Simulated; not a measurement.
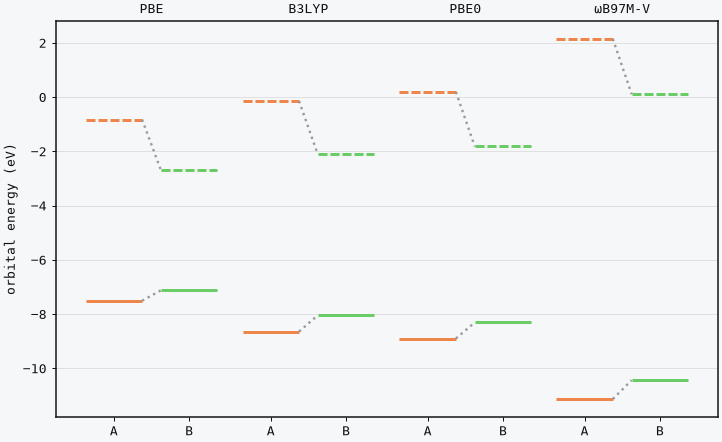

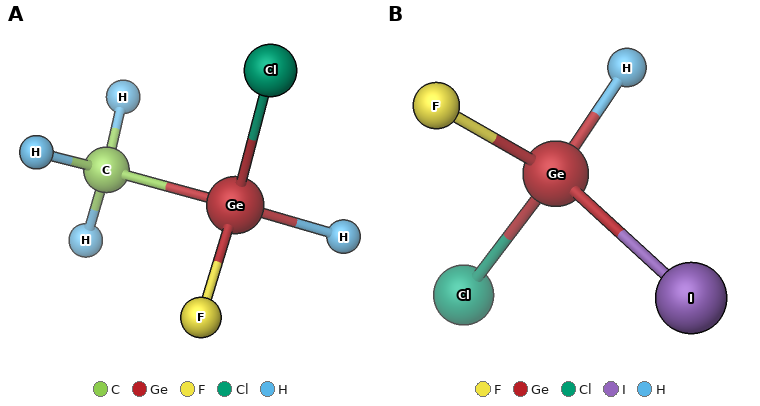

One change: A, CH₄ClFGe (SMILES [CH3][Ge@H]([F])[Cl]), becomes B, GeHIClF (SMILES [F][Ge@H]([Cl])[I]). CH₃ on Ge is replaced by I. HOMO (solid) and LUMO (dashed) computed in def2-TZVPP at PBE0-D4/def2-TZVP geometries, both minima by their frequencies, gas phase. Empty levels above zero depend strongly on the basis.

> What does the change do to HOMO and LUMO?

PBE: the HOMO rises by 0.39 eV, the LUMO falls by 1.87 eV, and the separation goes from 6.68 to 4.43 eV. B3LYP: the HOMO rises by 0.60 eV, the LUMO falls by 1.97 eV, and the separation goes from 8.50 to 5.93 eV. PBE0: the HOMO rises by 0.60 eV, the LUMO falls by 2.01 eV, and the separation goes from 9.09 to 6.48 eV. ωB97M-V: the HOMO rises by 0.69 eV, the LUMO falls by 2.04 eV, and the separation goes from 13.27 to 10.54 eV.

> Do the functionals agree on the effect?

They agree on the direction for both levels; the HOMO shift lies between 0.39 and 0.69 eV and the LUMO shift between −2.04 and −1.87 eV, while the separations themselves differ by up to 6.6 eV between functionals.

Caveats: core potentials past krypton; spin-orbit coupling is left out, and with I it can shift these values.
